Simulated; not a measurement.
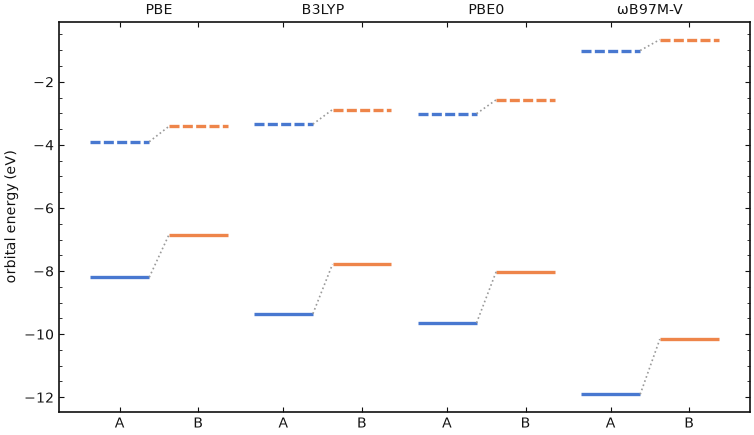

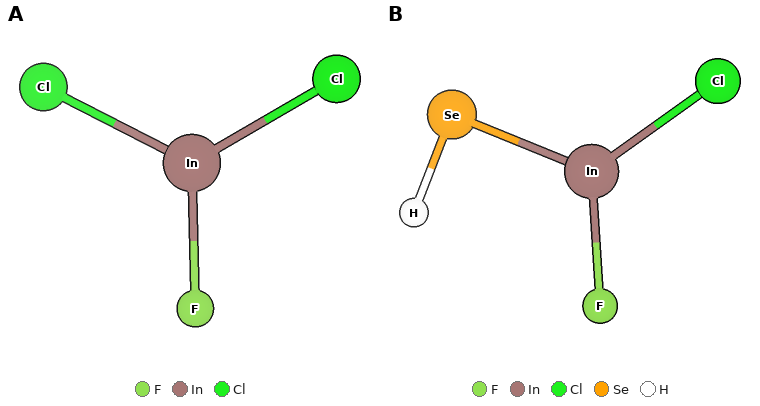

One change: A, InCl₂F (SMILES [F][In]([Cl])[Cl]), becomes B, InHSeClF (SMILES [F][In]([Cl])[SeH]). Cl on In is replaced by SeH. HOMO (solid) and LUMO (dashed) computed in def2-TZVPP at PBE0-D4/def2-TZVP geometries, both minima by their frequencies, gas phase.

What does the change do to HOMO and LUMO?

Answer. PBE: the HOMO rises by 1.34 eV, the LUMO rises by 0.49 eV, and the separation goes from 4.30 to 3.44 eV. B3LYP: the HOMO rises by 1.57 eV, the LUMO rises by 0.46 eV, and the separation goes from 6.01 to 4.90 eV. PBE0: the HOMO rises by 1.62 eV, the LUMO rises by 0.44 eV, and the separation goes from 6.63 to 5.45 eV. ωB97M-V: the HOMO rises by 1.75 eV, the LUMO rises by 0.35 eV, and the separation goes from 10.90 to 9.50 eV.

Do the functionals agree on the effect?

Answer. They agree on the direction for both levels; the HOMO shift lies between 1.34 and 1.75 eV and the LUMO shift between 0.35 and 0.49 eV, while the separations themselves differ by up to 6.6 eV between functionals.

Note: core potentials past krypton; spin-orbit coupling is left out, and with In it can shift these values.
